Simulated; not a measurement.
# Black arsenene monolayer from above and from the side

Black arsenene monolayer; a = 4.512 Å and b = 3.698 Å in the plane. This is the relaxed structure, by PBE with D3(BJ) dispersion.

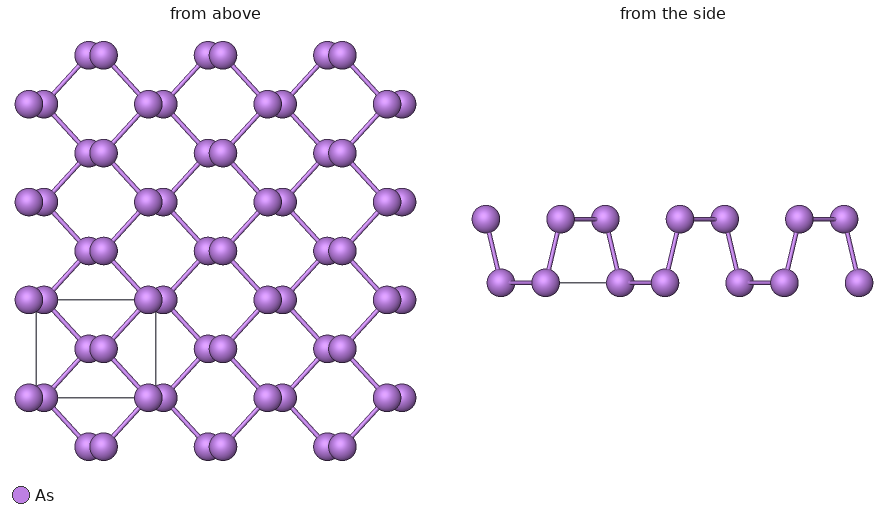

The atoms lie in two planes 2.41 Å apart, so the sheet is buckled. Each As has three As neighbours, 2.47–2.50 Å away.

Run time: 2 min on 2 threads of Arm Neoverse V1, shared host (cell relaxation, PBE-D3(BJ), As, 4 atoms, k-mesh 8×8×1, cutoff 420 eV).
